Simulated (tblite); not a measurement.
Geometry relaxation, with input and output: C₄H₁₃NSi₂

C₄H₁₃NSi₂, SMILES CC1(C)C[Si@H]([SiH3])N1, computed with GFN2-xTB geometry optimisation, gas phase (tblite 0.8.0).

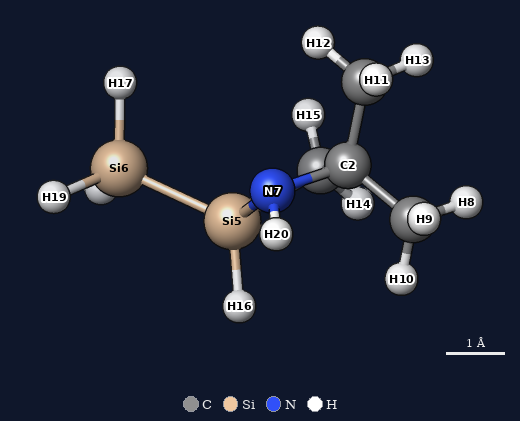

Fig. 1: The structure as given in the input (ball-and-stick view, seen at a tilt; atoms are numbered from 1 in the order of the input).

Input file:
```
{"job": {"xc": "GFN2-xTB", "basis": "xTB", "kind": "relax"}, "charge": 0, "multiplicity": 1}
C     -2.140700     0.535200    -0.728900
C     -0.979200    -0.131700    -0.016600
C     -1.461200    -1.223100     0.959300
C      0.177200    -0.624800    -0.965900
Si     1.199700     0.805800    -0.339500
Si     3.223500     0.250500     0.512000
N     -0.122900     0.850200     0.713500
H     -2.697700    -0.189600    -1.320800
H     -2.843100     0.981200    -0.010300
H     -1.820900     1.329400    -1.403500
H     -2.168700    -0.806500     1.692900
H     -0.647100    -1.690900     1.504100
H     -1.999500    -2.009800     0.419100
H     -0.053700    -0.620200    -2.028200
H      0.590200    -1.605100    -0.704100
H      1.113100     2.013400    -1.195700
H      3.153900    -0.965200     1.368000
H      4.196600    -0.034600    -0.580000
H      3.789500     1.361400     1.342600
H     -0.514200     1.785100     0.778800
```

The first line tells a small driver script what to run in tblite; the rest is the geometry in Å.

Hardware: 1 CPU thread, shared host.

Launch command:
```bash
OMP_NUM_THREADS=1 python <driver script> task.json out
```

What the program printed:
```
step      E/eV     max force
  0    -586.57268    1.986
  1    -586.67804    1.103
  2    -586.71908    0.804
  3    -586.77361    0.679
  4    -586.81445    0.737
  5    -586.87025    0.747
  6    -586.90970    0.602
  7    -586.93402    0.304
  8    -586.94403    0.265
  9    -586.95413    0.239
 10    -586.96358    0.231
 11    -586.97419    0.287
 12    -586.98436    0.277
 13    -586.99421    0.196
 14    -587.00253    0.176
 15    -587.00822    0.158
 16    -587.01223    0.162
 17    -587.01525    0.165
 18    -587.01733    0.231
 19    -587.01937    0.195
 20    -587.02097    0.130
 21    -587.02221    0.081
 22    -587.02287    0.090
 23    -587.02412    0.106
 24    -587.02514    0.088
 25    -587.02605    0.071
 26    -587.02667    0.067
 27    -587.02729    0.074
 28    -587.02788    0.066
 29    -587.02841    0.043
 30    -587.02883    0.045
 31    -587.02917    0.063
 32    -587.02951    0.060
 33    -587.02990    0.052
 34    -587.03035    0.054
 35    -587.03084    0.054
 36    -587.03127    0.064
 37    -587.03161    0.044
 38    -587.03187    0.039
 39    -587.03212    0.042
 40    -587.03234    0.039
 41    -587.03252    0.031
 42    -587.03266    0.029
 43    -587.03280    0.030
 44    -587.03300    0.046
 45    -587.03327    0.055
 46    -587.03362    0.057
 47    -587.03401    0.060
 48    -587.03441    0.045
 49    -587.03473    0.051
 50    -587.03495    0.035
 51    -587.03511    0.032
 52    -587.03526    0.034
 53    -587.03542    0.036
 54    -587.03555    0.027
 55    -587.03563    0.025
 56    -587.03568    0.023
 57    -587.03573    0.025
 58    -587.03580    0.027
 59    -587.03586    0.018
 60    -587.03590    0.012
 61    -587.03592    0.012
 62    -587.03595    0.012
 63    -587.03596    0.008
 64    -587.03598    0.008
 65    -587.03599    0.007
 66    -587.03599    0.009
 67    -587.03601    0.009
 68    -587.03602    0.007
 69    -587.03603    0.008
 70    -587.03604    0.008
 71    -587.03605    0.008
 72    -587.03607    0.009
 73    -587.03608    0.009
 74    -587.03610    0.010
 75    -587.03612    0.014
 76    -587.03614    0.013
 77    -587.03615    0.006
 78    -587.03615    0.004
 79    -587.03616    0.005
 80    -587.03616    0.007
 81    -587.03617    0.007
 82    -587.03617    0.004
 83    -587.03617    0.002
 84    -586.99171    0.658
 85    -587.01863    0.428
 86    -587.02960    0.194
 87    -587.03295    0.182
 88    -587.03412    0.164
 89    -587.03503    0.079
 90    -587.03551    0.089
 91    -587.03582    0.062
 92    -587.03594    0.023
 93    -587.03600    0.022
 94    -587.03603    0.019
 95    -587.03605    0.012
 96    -587.03607    0.009
 97    -587.03608    0.008
 98    -587.03609    0.010
 99    -587.03610    0.008
100    -587.03611    0.005
101    -587.03611    0.004
102    -587.03611    0.005
103    -587.03612    0.005
104    -587.03612    0.004
105    -587.03612    0.002
```

Trajectory as extended XYZ (Å, eV, eV/Å), 11 of the 12 frames kept, from step=0 to step=105:
```
20
Properties=species:S:1:pos:R:3:forces:R:3 step=0 energy=-586.57268
C    -2.1407    0.5352   -0.7289   -0.3410   0.0160   0.0010
C    -0.9792   -0.1317   -0.0166    1.0400  -0.4410   0.1620
C    -1.4612   -1.2231    0.9593   -0.5650   0.1980  -0.1660
C     0.1772   -0.6248   -0.9659   -0.7670  -0.5330  -0.2630
Si    1.1997    0.8058   -0.3395    1.5710   0.5450  -1.0010
Si    3.2235    0.2505    0.5120    0.6830   0.0060   0.4490
N    -0.1229    0.8502    0.7135   -1.6870   0.7010   0.7790
H    -2.6977   -0.1896   -1.3208    0.0410  -0.0740   0.0260
H    -2.8431    0.9812   -0.0103    0.2690  -0.1660  -0.0750
H    -1.8209    1.3294   -1.4035    0.2190  -0.0810   0.0770
H    -2.1687   -0.8065    1.6929    0.3190  -0.0010  -0.2360
H    -0.6471   -1.6909    1.5041    0.1470   0.1990  -0.0940
H    -1.9995   -2.0098    0.4191    0.1610   0.1760  -0.0390
H    -0.0537   -0.6202   -2.0282   -0.2760  -0.1490   0.0850
H     0.5902   -1.6051   -0.7041   -0.3730   0.1610  -0.0410
H     1.1131    2.0134   -1.1957    0.2320  -0.1010  -0.2190
H     3.1539   -0.9652    1.3680    0.1290   0.3110  -0.1990
H     4.1966   -0.0346   -0.5800   -0.2490   0.0820   0.3430
H     3.7895    1.3614    1.3426   -0.1310  -0.4490  -0.3010
H    -0.5142    1.7851    0.7788   -0.4210  -0.4000   0.7110
20
Properties=species:S:1:pos:R:3:forces:R:3 step=9 energy=-586.95413
C    -2.1309    0.5111   -0.7407   -0.0260  -0.0030  -0.0300
C    -0.9538   -0.1232   -0.0233   -0.1320  -0.0150   0.0200
C    -1.4507   -1.1938    0.9374    0.0120  -0.0260   0.0520
C     0.1383   -0.6161   -0.9814   -0.0620   0.0070   0.0330
Si    1.2120    0.8533   -0.3815    0.0130  -0.1060   0.0100
Si    3.2352    0.2606    0.5412    0.1470  -0.0280   0.0640
N    -0.1729    0.9102    0.6582    0.1400  -0.0900  -0.0010
H    -2.6781   -0.2268   -1.3201   -0.0390   0.0190  -0.0560
H    -2.7987    0.9450    0.0018   -0.0940   0.0700  -0.1070
H    -1.7572    1.2938   -1.3964   -0.1310   0.0260  -0.0710
H    -2.1397   -0.7613    1.6599    0.0050  -0.0290   0.0400
H    -0.6138   -1.6371    1.4714   -0.0160   0.0060   0.0210
H    -1.9713   -1.9695    0.3779    0.0270  -0.0100   0.0560
H    -0.1977   -0.6579   -2.0119    0.0550   0.0780  -0.0650
H     0.4859   -1.6087   -0.7078    0.1190   0.0130  -0.0210
H     1.2264    1.9909   -1.3194    0.0740   0.0010  -0.1470
H     3.2108   -0.9534    1.3806    0.0010   0.1630  -0.0720
H     4.2085   -0.0276   -0.5326   -0.1240   0.0500   0.1260
H     3.8363    1.3352    1.3510   -0.0690  -0.1170  -0.0670
H    -0.6936    1.6858    1.0326    0.1020  -0.0110   0.2160
20
Properties=species:S:1:pos:R:3:forces:R:3 step=19 energy=-587.01937
C    -2.1616    0.5138   -0.7649   -0.0160   0.0120  -0.0110
C    -0.9785   -0.1114   -0.0300   -0.0510   0.0410   0.0040
C    -1.4532   -1.1823    0.9477    0.0240   0.0010   0.0170
C     0.1168   -0.5958   -0.9953   -0.0410  -0.0290  -0.0150
Si    1.2143    0.8536   -0.4017    0.0660  -0.1570   0.0950
Si    3.2303    0.2776    0.5543    0.0300  -0.0260  -0.0130
N    -0.1609    0.9008    0.6359    0.0010   0.0630   0.0370
H    -2.6975   -0.2351   -1.3432    0.0170  -0.0310   0.0060
H    -2.8605    0.9678   -0.0636    0.0280  -0.0170   0.0390
H    -1.8043    1.2880   -1.4407    0.0140  -0.0080  -0.0050
H    -2.1371   -0.7685    1.6862   -0.0330   0.0590  -0.0400
H    -0.6030   -1.6021    1.4782    0.0590  -0.0080   0.0000
H    -1.9607   -1.9815    0.4126   -0.0100   0.0090  -0.0120
H    -0.2041   -0.6235   -2.0305   -0.0070   0.0410  -0.0520
H     0.4871   -1.5834   -0.7364   -0.0100  -0.0380   0.0100
H     1.3111    1.9171   -1.4214   -0.0370   0.0800  -0.0390
H     3.2169   -0.9234    1.4009   -0.0240   0.0480  -0.0230
H     4.1995   -0.0089   -0.5138   -0.0290   0.0180   0.0470
H     3.8340    1.3364    1.3691   -0.0370   0.0160  -0.0080
H    -0.5937    1.5713    1.2537    0.0580  -0.0730  -0.0360
20
Properties=species:S:1:pos:R:3:forces:R:3 step=28 energy=-587.02788
C    -2.1637    0.5122   -0.7648   -0.0200   0.0180  -0.0180
C    -0.9774   -0.1081   -0.0363   -0.0050   0.0150  -0.0090
C    -1.4486   -1.1708    0.9471   -0.0070  -0.0160   0.0080
C     0.1060   -0.6044   -1.0079    0.0040   0.0030  -0.0180
Si    1.2252    0.8238   -0.4076    0.0400  -0.0150   0.0340
Si    3.2364    0.2806    0.5589   -0.0070  -0.0090  -0.0060
N    -0.1487    0.8960    0.6227    0.0010   0.0070   0.0250
H    -2.6932   -0.2463   -1.3360   -0.0240  -0.0090   0.0040
H    -2.8577    0.9642   -0.0584   -0.0020  -0.0030   0.0160
H    -1.8135    1.2827   -1.4471    0.0130   0.0200  -0.0080
H    -2.1379   -0.7419    1.6715   -0.0050   0.0010   0.0260
H    -0.5948   -1.5836    1.4778    0.0090  -0.0060   0.0380
H    -1.9555   -1.9730    0.4173   -0.0210  -0.0260  -0.0080
H    -0.2094   -0.6005   -2.0456   -0.0170  -0.0200  -0.0180
H     0.4520   -1.6035   -0.7575   -0.0030  -0.0110  -0.0410
H     1.2984    1.9054   -1.4131    0.0020   0.0470  -0.0470
H     3.2069   -0.9112    1.4114    0.0140  -0.0050   0.0210
H     4.2112   -0.0003   -0.4991    0.0360  -0.0010   0.0120
H     3.8085    1.3565    1.3714   -0.0120   0.0180   0.0060
H    -0.5492    1.5326    1.2922    0.0040  -0.0070  -0.0180
20
Properties=species:S:1:pos:R:3:forces:R:3 step=38 energy=-587.03187
C    -2.1665    0.5152   -0.7587   -0.0200   0.0100  -0.0090
C    -0.9761   -0.1138   -0.0424    0.0020   0.0020  -0.0020
C    -1.4489   -1.1697    0.9510   -0.0060  -0.0170  -0.0060
C     0.0945   -0.6090   -1.0310    0.0130  -0.0010  -0.0030
Si    1.2344    0.8056   -0.4264    0.0060   0.0020   0.0090
Si    3.2440    0.2771    0.5620   -0.0170   0.0130   0.0010
N    -0.1343    0.8816    0.6118   -0.0130   0.0190   0.0220
H    -2.7070   -0.2391   -1.3251   -0.0170  -0.0210   0.0020
H    -2.8517    0.9683   -0.0448   -0.0030   0.0110   0.0250
H    -1.8210    1.2848   -1.4444    0.0220   0.0190   0.0020
H    -2.1397   -0.7332    1.6706    0.0100   0.0130   0.0030
H    -0.5994   -1.5784    1.4928    0.0180   0.0020  -0.0060
H    -1.9586   -1.9774    0.4322   -0.0060  -0.0230  -0.0240
H    -0.2314   -0.5890   -2.0663   -0.0150   0.0050   0.0070
H     0.4334   -1.6162   -0.8048   -0.0010  -0.0080   0.0040
H     1.2951    1.9090   -1.4168    0.0230  -0.0310  -0.0070
H     3.2225   -0.9008    1.4364    0.0000   0.0100  -0.0040
H     4.2578    0.0030   -0.4618   -0.0020   0.0010   0.0070
H     3.7733    1.3782    1.3726   -0.0100   0.0010  -0.0010
H    -0.5256    1.5145    1.2904    0.0170  -0.0070  -0.0210
20
Properties=species:S:1:pos:R:3:forces:R:3 step=57 energy=-587.03573
C    -2.1752    0.5317   -0.7360   -0.0050   0.0010  -0.0010
C    -0.9776   -0.1171   -0.0507    0.0020   0.0000   0.0020
C    -1.4387   -1.1807    0.9408    0.0030  -0.0010   0.0000
C     0.0741   -0.6204   -1.0554    0.0040  -0.0050  -0.0020
Si    1.2458    0.7664   -0.4489   -0.0100   0.0190  -0.0120
Si    3.2397    0.2879    0.5862    0.0090  -0.0020   0.0020
N    -0.1167    0.8675    0.5956    0.0090  -0.0030  -0.0030
H    -2.7446   -0.2115   -1.2889   -0.0070  -0.0040  -0.0030
H    -2.8309    0.9940    0.0000   -0.0060   0.0040   0.0050
H    -1.8326    1.2995   -1.4259    0.0040   0.0030  -0.0040
H    -2.1207   -0.7516    1.6731    0.0040   0.0060  -0.0040
H    -0.5798   -1.5895    1.4681    0.0020  -0.0060  -0.0070
H    -1.9513   -1.9862    0.4198    0.0010   0.0020   0.0000
H    -0.2612   -0.5726   -2.0866   -0.0100  -0.0020  -0.0030
H     0.3885   -1.6395   -0.8502    0.0090  -0.0100   0.0000
H     1.3446    1.8424   -1.4671   -0.0130  -0.0110   0.0050
H     3.2305   -0.8738    1.4808    0.0010   0.0050   0.0020
H     4.2853    0.0266   -0.4080   -0.0040  -0.0010   0.0060
H     3.7131    1.4221    1.3854    0.0040  -0.0060   0.0080
H    -0.4974    1.5154    1.2648    0.0020   0.0140   0.0090
20
Properties=species:S:1:pos:R:3:forces:R:3 step=66 energy=-587.03599
C    -2.1756    0.5330   -0.7340    0.0010   0.0010  -0.0010
C    -0.9766   -0.1168   -0.0510   -0.0010  -0.0010   0.0010
C    -1.4366   -1.1817    0.9391   -0.0010  -0.0010   0.0010
C     0.0736   -0.6215   -1.0568   -0.0020  -0.0020  -0.0010
Si    1.2460    0.7661   -0.4523   -0.0030   0.0070  -0.0050
Si    3.2385    0.2895    0.5894    0.0020  -0.0010  -0.0020
N    -0.1142    0.8670    0.5953    0.0030  -0.0030  -0.0040
H    -2.7479   -0.2093   -1.2856    0.0010  -0.0030   0.0030
H    -2.8293    0.9966    0.0034    0.0030   0.0000   0.0000
H    -1.8334    1.2998   -1.4252    0.0010   0.0030  -0.0010
H    -2.1159   -0.7522    1.6736    0.0050   0.0000   0.0040
H    -0.5769   -1.5945    1.4618   -0.0010  -0.0010   0.0010
H    -1.9522   -1.9846    0.4171   -0.0030   0.0010   0.0000
H    -0.2652   -0.5754   -2.0871    0.0000   0.0030  -0.0030
H     0.3885   -1.6408   -0.8518    0.0030  -0.0020   0.0030
H     1.3370    1.8384   -1.4742    0.0010  -0.0020   0.0030
H     3.2301   -0.8708    1.4861   -0.0050   0.0000  -0.0040
H     4.2848    0.0276   -0.4039   -0.0010  -0.0010   0.0040
H     3.7138    1.4202    1.3925   -0.0010   0.0020   0.0010
H    -0.4937    1.5200    1.2606   -0.0030   0.0000   0.0010
20
Properties=species:S:1:pos:R:3:forces:R:3 step=76 energy=-587.03614
C    -2.1738    0.5333   -0.7328    0.0010  -0.0010   0.0010
C    -0.9747   -0.1179   -0.0517   -0.0020  -0.0010   0.0040
C    -1.4349   -1.1823    0.9389    0.0010  -0.0030   0.0030
C     0.0745   -0.6220   -1.0591   -0.0050   0.0000   0.0030
Si    1.2455    0.7679   -0.4574    0.0000   0.0130  -0.0010
Si    3.2352    0.2929    0.5900    0.0030  -0.0090  -0.0040
N    -0.1116    0.8651    0.5948    0.0050  -0.0010  -0.0070
H    -2.7487   -0.2096   -1.2808   -0.0020   0.0040  -0.0020
H    -2.8242    0.9996    0.0059    0.0000  -0.0020  -0.0020
H    -1.8319    1.2987   -1.4259   -0.0010  -0.0020  -0.0020
H    -2.1053   -0.7503    1.6800    0.0030   0.0030   0.0000
H    -0.5745   -1.6023    1.4546    0.0030  -0.0010   0.0010
H    -1.9601   -1.9806    0.4195   -0.0010   0.0010  -0.0040
H    -0.2660   -0.5778   -2.0889   -0.0010   0.0020  -0.0010
H     0.3919   -1.6403   -0.8531    0.0020  -0.0020   0.0020
H     1.3331    1.8396   -1.4804    0.0010  -0.0040   0.0050
H     3.2159   -0.8698    1.4834    0.0000   0.0010   0.0020
H     4.2867    0.0267   -0.3966   -0.0030   0.0040   0.0030
H     3.7095    1.4210    1.3973   -0.0020   0.0000  -0.0010
H    -0.4918    1.5188    1.2592   -0.0010  -0.0010  -0.0010
20
Properties=species:S:1:pos:R:3:forces:R:3 step=85 energy=-587.01863
C    -2.1717    0.5337   -0.7309   -0.0180  -0.0080  -0.0320
C    -0.9733   -0.1201   -0.0593   -0.0180   0.0210   0.1300
C    -1.4305   -1.1927    0.9265    0.0290  -0.0350   0.0220
C     0.0762   -0.6078   -1.0711    0.0090  -0.0390   0.0310
Si    1.2436    0.7738   -0.4492    0.0370   0.0210   0.0170
Si    3.2376    0.2895    0.5879    0.2800  -0.0140   0.1450
N    -0.1173    0.8636    0.5975    0.1000  -0.0790  -0.0780
H    -2.7444   -0.2030   -1.2838   -0.0620  -0.0730  -0.0560
H    -2.8203    0.9897    0.0105   -0.0730   0.0510   0.0820
H    -1.8363    1.3050   -1.4173    0.0410   0.0500  -0.0420
H    -2.1027   -0.7694    1.6700    0.0210   0.0570   0.0330
H    -0.5712   -1.6226    1.4409   -0.0400   0.0540  -0.0480
H    -1.9633   -1.9863    0.4100    0.0120  -0.0350  -0.0730
H    -0.2610   -0.5629   -2.1018   -0.0120   0.0240   0.0080
H     0.3939   -1.6244   -0.8661    0.0400  -0.0660  -0.0120
H     1.3267    1.8557   -1.4566    0.0090   0.0380  -0.0360
H     3.1421   -0.6874    1.7047    0.0660   0.2310  -0.2630
H     4.2158   -0.2678   -0.3858   -0.2200   0.1460   0.2810
H     3.8440    1.5270    1.1586   -0.1360  -0.3730  -0.1610
H    -0.4902    1.5064    1.2733   -0.0640   0.0290   0.0490
20
Properties=species:S:1:pos:R:3:forces:R:3 step=95 energy=-587.03605
C    -2.1741    0.5339   -0.7311   -0.0050   0.0020  -0.0010
C    -0.9739   -0.1202   -0.0549    0.0010   0.0040  -0.0010
C    -1.4320   -1.1929    0.9273   -0.0020   0.0010  -0.0010
C     0.0772   -0.6127   -1.0658    0.0030   0.0060   0.0000
Si    1.2435    0.7756   -0.4517    0.0090  -0.0010   0.0080
Si    3.2341    0.2903    0.5884   -0.0060  -0.0020  -0.0010
N    -0.1139    0.8597    0.6003    0.0010   0.0020   0.0000
H    -2.7479   -0.2050   -1.2856    0.0000  -0.0010  -0.0020
H    -2.8258    0.9923    0.0114    0.0000   0.0010  -0.0010
H    -1.8344    1.3059   -1.4180    0.0020  -0.0030   0.0020
H    -2.0995   -0.7650    1.6732   -0.0020  -0.0030   0.0050
H    -0.5709   -1.6182    1.4372    0.0040  -0.0030   0.0010
H    -1.9597   -1.9854    0.4020   -0.0030  -0.0040  -0.0010
H    -0.2615   -0.5593   -2.0957   -0.0070  -0.0050  -0.0010
H     0.3982   -1.6318   -0.8684   -0.0030   0.0050  -0.0010
H     1.3300    1.8589   -1.4608   -0.0010   0.0040  -0.0100
H     3.1532   -0.6738    1.6898    0.0040  -0.0020   0.0020
H     4.2068   -0.2572   -0.3620    0.0040   0.0000   0.0030
H     3.8423    1.5006    1.1488    0.0060   0.0000   0.0000
H    -0.4941    1.5043    1.2733   -0.0060  -0.0010  -0.0010
20
Properties=species:S:1:pos:R:3:forces:R:3 step=105 energy=-587.03612
C    -2.1746    0.5341   -0.7312   -0.0020   0.0000   0.0000
C    -0.9743   -0.1196   -0.0546    0.0010   0.0000   0.0010
C    -1.4318   -1.1932    0.9273    0.0000   0.0000   0.0000
C     0.0766   -0.6115   -1.0660    0.0020   0.0000   0.0010
Si    1.2434    0.7765   -0.4514    0.0000   0.0000   0.0000
Si    3.2342    0.2900    0.5890    0.0000   0.0000   0.0000
N    -0.1146    0.8607    0.6001    0.0000   0.0000   0.0010
H    -2.7478   -0.2051   -1.2860   -0.0010  -0.0010  -0.0020
H    -2.8266    0.9927    0.0108   -0.0010   0.0010   0.0010
H    -1.8340    1.3056   -1.4180    0.0000   0.0010   0.0000
H    -2.0990   -0.7667    1.6744    0.0000   0.0000   0.0010
H    -0.5702   -1.6189    1.4363    0.0020   0.0000  -0.0010
H    -1.9598   -1.9857    0.4019   -0.0010   0.0000  -0.0010
H    -0.2639   -0.5596   -2.0954    0.0010   0.0000   0.0010
H     0.3982   -1.6302   -0.8681   -0.0020  -0.0010  -0.0010
H     1.3299    1.8583   -1.4631    0.0010  -0.0010   0.0000
H     3.1554   -0.6745    1.6904    0.0000   0.0000   0.0000
H     4.2083   -0.2573   -0.3602    0.0000  -0.0010  -0.0010
H     3.8447    1.4996    1.1489    0.0000   0.0000   0.0010
H    -0.4965    1.5049    1.2727    0.0000   0.0020  -0.0010
```

Results in brief:

- outcome: converged
- total energy: −587.0361 eV
- peak memory: 0.18 GiB

Time and hardware: the GFN2-xTB geometry optimisation behind this (20 atoms in its input) took 0.26 s of wall time on one thread of Arm Neoverse N1. The machine was shared, so the time is rough.
